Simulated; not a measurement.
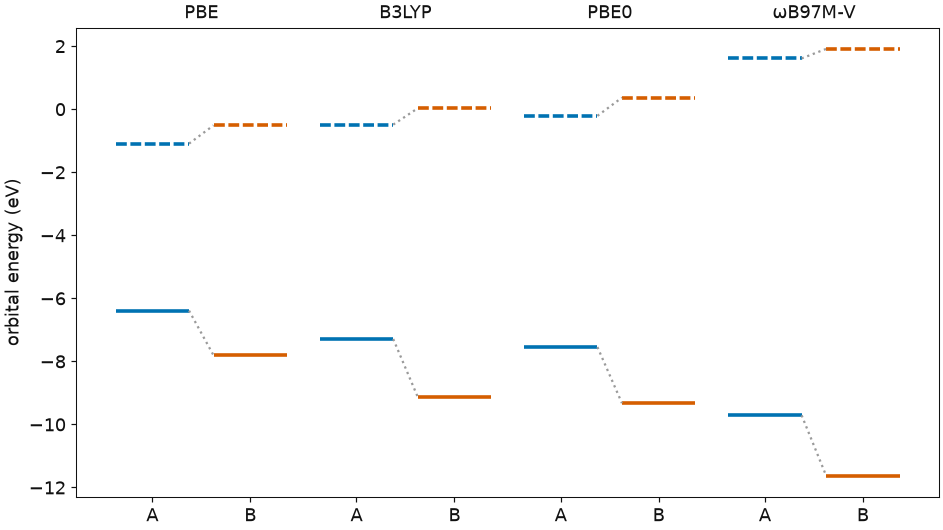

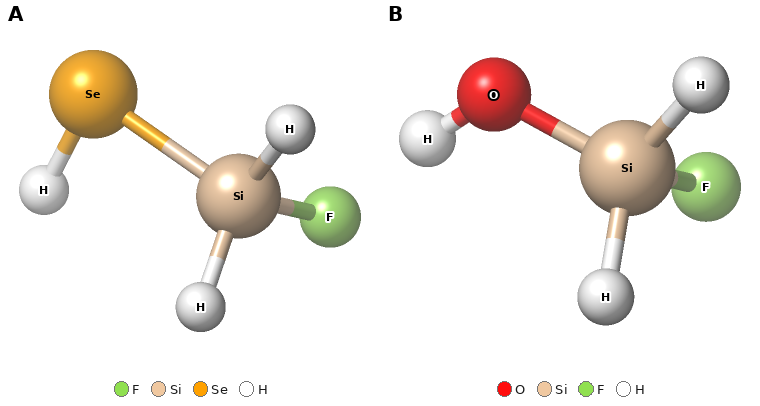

One change: A, SiH₃SeF (SMILES F[SiH2][SeH]), becomes B, SiH₃OF (SMILES O[SiH2]F). SeH on Si is replaced by OH. HOMO (solid) and LUMO (dashed) computed in def2-TZVPP at PBE0-D4/def2-TZVP geometries, both minima by their frequencies, gas phase. Empty levels above zero depend strongly on the basis.

What does the change do to HOMO and LUMO?

Answer. PBE: the HOMO falls by 1.42 eV, the LUMO rises by 0.58 eV, and the separation goes from 5.30 to 7.30 eV. B3LYP: the HOMO falls by 1.84 eV, the LUMO rises by 0.52 eV, and the separation goes from 6.80 to 9.16 eV. PBE0: the HOMO falls by 1.78 eV, the LUMO rises by 0.58 eV, and the separation goes from 7.33 to 9.69 eV. ωB97M-V: the HOMO falls by 1.92 eV, the LUMO rises by 0.30 eV, and the separation goes from 11.32 to 13.54 eV.

Do the functionals agree on the effect?

Answer. They agree on the direction for both levels; the HOMO shift lies between −1.92 and −1.42 eV and the LUMO shift between 0.30 and 0.58 eV, while the separations themselves differ by up to 6.2 eV between functionals.
